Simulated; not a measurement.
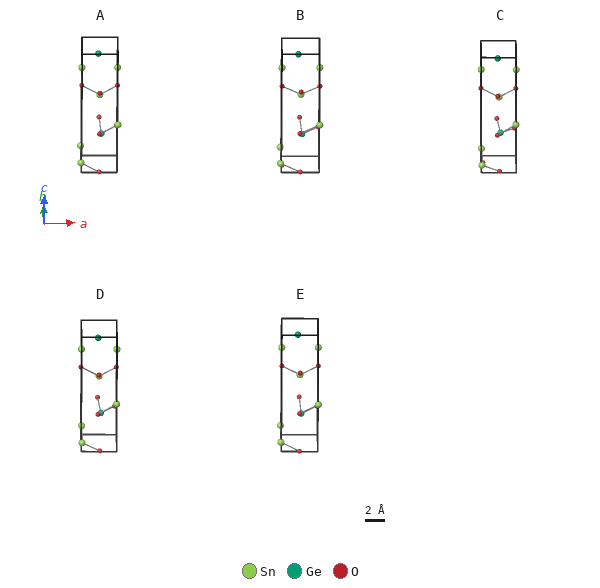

5 geometries from one relaxation of a crystal of Sn2GeO3 (a generated structure, set up in P1) (coarse preliminary run), in shuffled order. Style: ball-and-stick. Shown: the cell of the calculation, from a free direction.

These are results of DFT PBE, scalar-relativistic, plane waves, PAW, not measurements. Set-up: plane-wave cutoff 420 eV; k-point mesh 4 × 4 × 1; occupations gaussian; smearing width 0.1 eV; no spin polarisation; cell and atoms relaxed; force threshold 0.025 eV/Å; at most 60 steps.

> Put them in the order of the run, from the start to the converged end.

C, D, A, E, B. They are steps 0, 1, 3, 6, 13, at +297 meV per atom, +67.3 meV per atom, +9.7 meV per atom, +4.4 meV per atom relative to the last. After 11 accepted moves (13 points after the start) the energy has fallen by 297 meV per atom. Largest force component: 5.8 eV/Å at the start, 0.007 eV/Å at the end. The pressure goes from 7.99 to 0.03 GPa. The SCF was repeated twice at an unchanged geometry on a basis and grid sized afresh for the cell, which shifted the energy by 2.8 meV per atom at most. An O atom moves most relative to the cell: 0.44 Å roughly along [1 −2 1]. Largest moves by element: O 0.44 Å, Ge 0.26 Å, Sn 0.26 Å. The drawn cell changes as follows: a 3.812 → 4.120 Å (+8.1 %), b 3.736 → 3.540 Å (−5.2 %), c 14.605 → 14.882 Å (+1.9 %), α 91.6° → 90.0°, β 90.7° → 90.1°, γ 90.3° → 90.0°; the volume changes by +4.4 %. Some distances before and after: O–Sn 2.643 → 2.208 Å, O–Sn 2.081 → 2.414 Å, O–Sn 2.497 → 2.185 Å, Ge–O 2.385 → 2.091 Å. Among the angles between lasting bonds that change: O–Sn–O 135.0° → 108.2°, Sn–O–Sn 135.0° → 108.2°, O–Sn–O 102.6° → 126.9°. The space group (tolerance 0.01 Å) goes from P1 (No. 1) to Pm (No. 6). The run took 30 s on 4 threads of AMD EPYC 9R45 96-Core Processor (Zen 5), on a shared host, peak memory 0.76 GiB.

Limits of the set-up: layers or molecules are held without a dispersion correction, so their spacing is unreliable.
